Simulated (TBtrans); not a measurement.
# Nine atomic layers of CdS(001), S-terminated, between Au(100) leads: one junction, two ways to compute it

The conductance of nine atomic layers of CdS(001), S-terminated, between Au(100) leads, counted for one cell of the surface net, at zero bias, for electrons of each energy, on one geometry (PBE, SIESTA), by DZP basis; SZP basis. SZ, SZP and DZP are atomic-orbital bases of growing size. Spin–orbit coupling is left out. Both spins are treated alike.

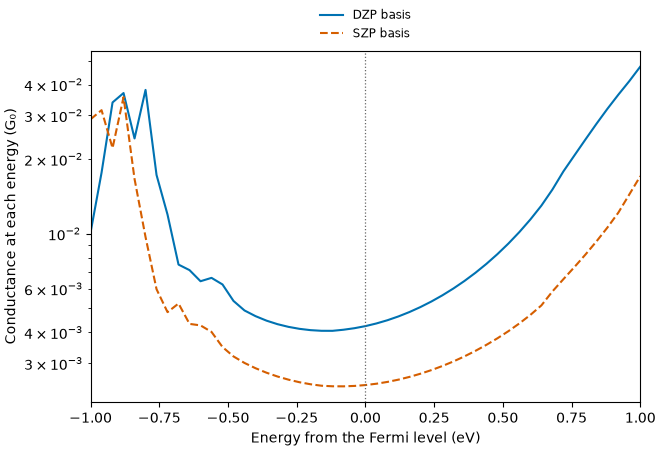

```
      run  conductance at the Fermi level (G₀ = 2e²/h)
DZP basis                                      0.00424
SZP basis                                      0.00245
```

At the Fermi level the largest conductance, 0.00424 G₀ (DZP basis), is 1.7 times the smallest, 0.00245 G₀ (SZP basis). Elsewhere in the window they part by up to a factor of 3.9. Peaks and dips narrower than the step between energies can be missed or misdrawn. PBE makes the gap of a semiconductor too small, which as a rule lets too much through.

Wall times in the study that this comes from, which may hold more runs than are used here (TBtrans, transmission, PBE, Cd4Au26S5, 35 atoms, k-mesh 6×6×2, transverse mesh 12×12), all on 4 MPI ranks of Arm Neoverse N1, shared host:

| basis | wall time |
| --- | --- |
| DZP | 9.9 min |
| SZP | 3.3 min |

Each time is that of one step. Some steps read the files of earlier runs, which need not all be listed here.
